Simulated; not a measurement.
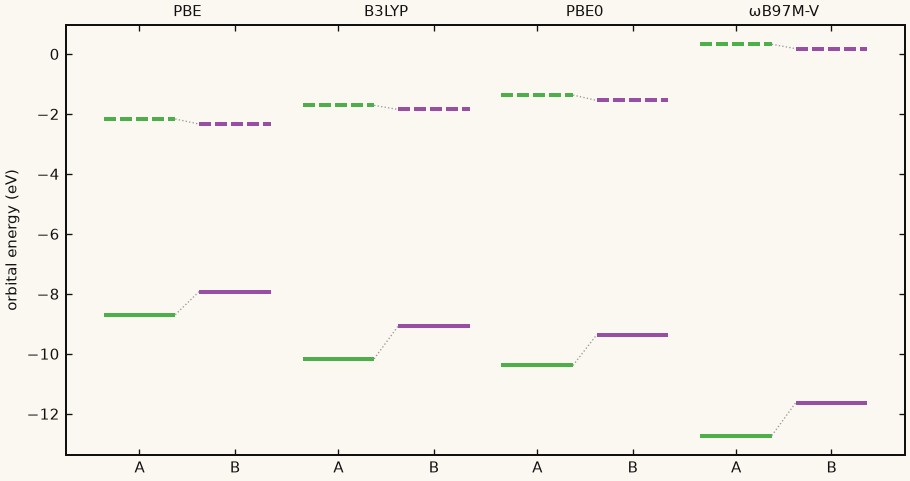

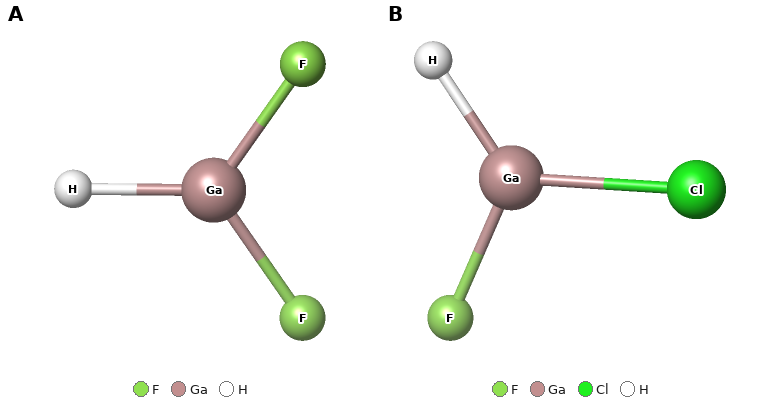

One change: A, GaHF₂ (SMILES [F][GaH][F]), becomes B, GaHClF (SMILES [F][GaH][Cl]). F on Ga is replaced by Cl. HOMO (solid) and LUMO (dashed) computed in def2-TZVPP at PBE0-D4/def2-TZVP geometries, both minima by their frequencies, gas phase. Empty levels above zero depend strongly on the basis.

What does the change do to HOMO and LUMO?

PBE: the HOMO rises by 0.77 eV, the LUMO falls by 0.17 eV, and the separation goes from 6.53 to 5.59 eV. B3LYP: the HOMO rises by 1.09 eV, the LUMO falls by 0.14 eV, and the separation goes from 8.46 to 7.23 eV. PBE0: the HOMO rises by 1.03 eV, the LUMO falls by 0.18 eV, and the separation goes from 9.02 to 7.81 eV. ωB97M-V: the HOMO rises by 1.10 eV, the LUMO falls by 0.15 eV, and the separation goes from 13.05 to 11.81 eV.

Do the functionals agree on the effect?

They agree on the direction for both levels; the HOMO shift lies between 0.77 and 1.10 eV and the LUMO shift between −0.18 and −0.14 eV, while the separations themselves differ by up to 6.5 eV between functionals.
